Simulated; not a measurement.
```sh
dft run in.yaml --threads 2 --pin off --events-out ev --progress --plain --max-ram 4352MiB
```

```yaml
crystal:
  periodic: [false, false, false]
  atoms:
    - {symbol: C, position_ang: [0.415190, 1.107332, -1.477287]}
    - {symbol: C, position_ang: [0.151382, 0.399474, -0.525165]}
    - {symbol: Al, position_ang: [-0.259267, -0.726911, 1.034945]}
    - {symbol: S, position_ang: [-1.394638, -2.465318, 0.982050]}
    - {symbol: H, position_ang: [0.638402, 1.718390, -2.321338]}
    - {symbol: H, position_ang: [0.448930, -0.032977, 2.306805]}
basis:
  gaussian: {orbitals: "def2-TZVPPD.json"}
total_charge: -1
hamiltonian: {xc: {name: B3LYP}, dispersion: d4}
```

Describe the molecule in this file.

The species is C₂H₂AlS⁻. As SMILES it reads `C#[C][AlH][S-]`. Among its groups: alkyne. This geometry has Cs symmetry. All atoms lie on one plane. Coordination: 2 C linear; 1 Al trigonal planar.

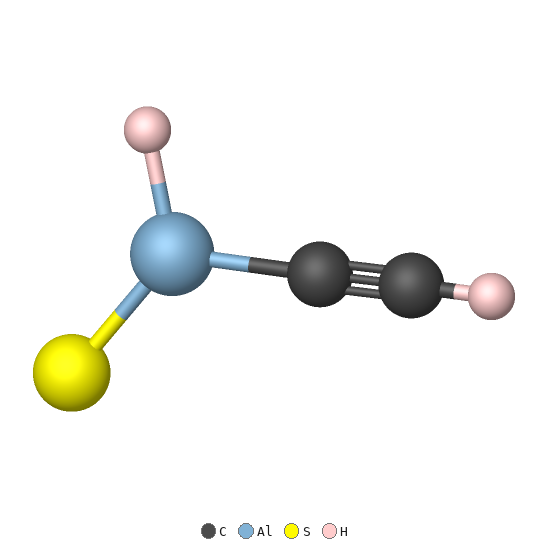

Cost: the B3LYP-D4/def2-TZVPPD run behind this (6 atoms in its input) took 1.8 s of wall time on 2 threads of Intel Xeon 6975P-C. The host was shared, so the time is rough. The program was a development build.
